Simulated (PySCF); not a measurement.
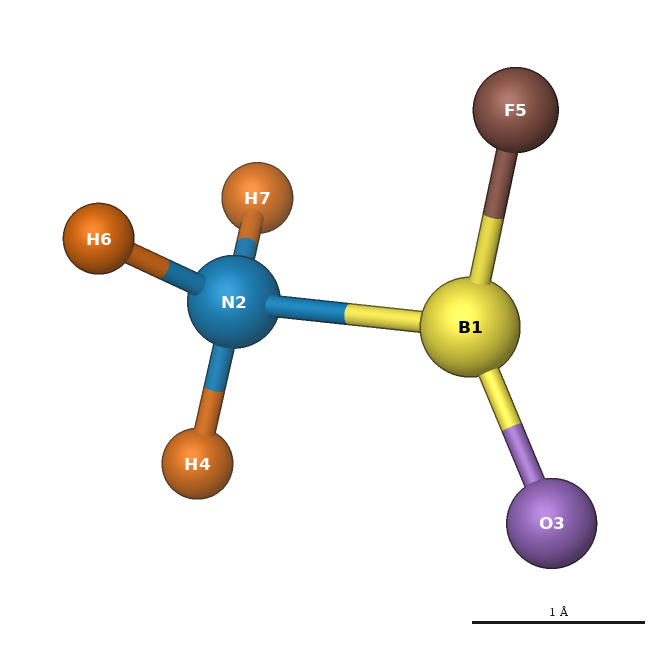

The view is orthographic, and the bar gives the scale. The geometry was computed by an optimisation with PBE0-D4/def2-TZVP. No frequency run is at hand to confirm it as a minimum.

Write Cartesian coordinates in Å in the frame of the picture: x to the right, y up, z towards the viewer, origin at the mean of the atomic positions.

```xyz
7
BFH3NO
B    0.80  -0.11   0.54
N   -0.57   0.04  -0.39
O    1.28  -1.25   0.66
H   -0.78  -0.90  -0.70
F    1.07   1.16   0.94
H   -1.36   0.41   0.14
H   -0.44   0.65  -1.19
```

Time and hardware: the PBE0-D4/def2-TZVP run behind this (7 atoms in its input) took 82 s of wall time on 4 threads of Arm Neoverse V2. The host was shared with other jobs, which can slow a run.
